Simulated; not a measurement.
# Ag/LiH/FeCo, plane by plane

A film of LiH between Ag and FeCo, with empty space beyond the electrodes. The picture shows the structure after relaxing the atoms with PBE.

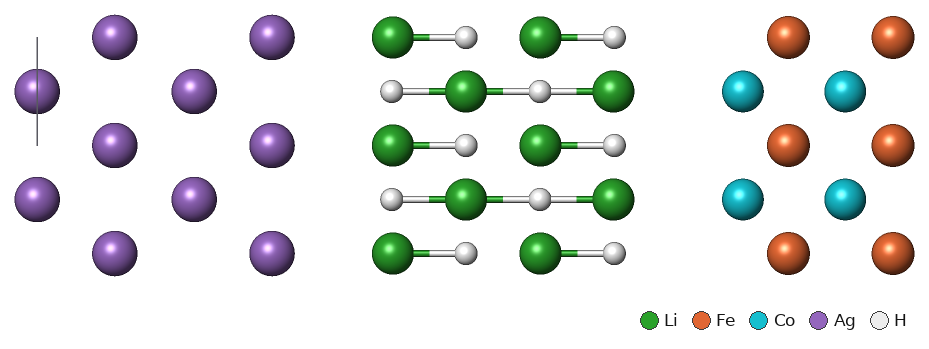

LiH has the rock-salt structure here. Left to right the picture shows four planes of Ag, four planes that hold Li and H, and four planes of FeCo. From its first to its last plane the LiH film measures 5.91 Å. Next to it the electrodes' nearest planes stand 3.21 Å away on the left and 3.45 Å on the right. To share one net in the plane, the materials are stretched (+) or compressed (−) along the interface: Ag by −1.7 %, LiH by +1.8 % and FeCo by +1.6 %.

| plane | atoms | distance to the next (Å) |
| --- | --- | --- |
| 1 | 1 Ag | 2.07 |
| 2 | 1 Ag | 2.12 |
| 3 | 1 Ag | 2.08 |
| 4 | 1 Ag | 3.21 |
| 5 | 1 H and 1 Li | 1.97 |
| 6 | 1 H and 1 Li | 1.98 |
| 7 | 1 H and 1 Li | 1.97 |
| 8 | 1 H and 1 Li | 3.45 |
| 9 | 1 Co | 1.21 |
| 10 | 1 Fe | 1.52 |
| 11 | 1 Co | 1.28 |
| 12 | 1 Fe |  |

Cost of the run (relaxation of atoms, PBE, spin-polarised, Li2FeCoAg2H2, 16 atoms, k-mesh 8×8×1, cutoff 420 eV): 3.3 min of wall time on 4 threads of Arm Neoverse V2, shared host.
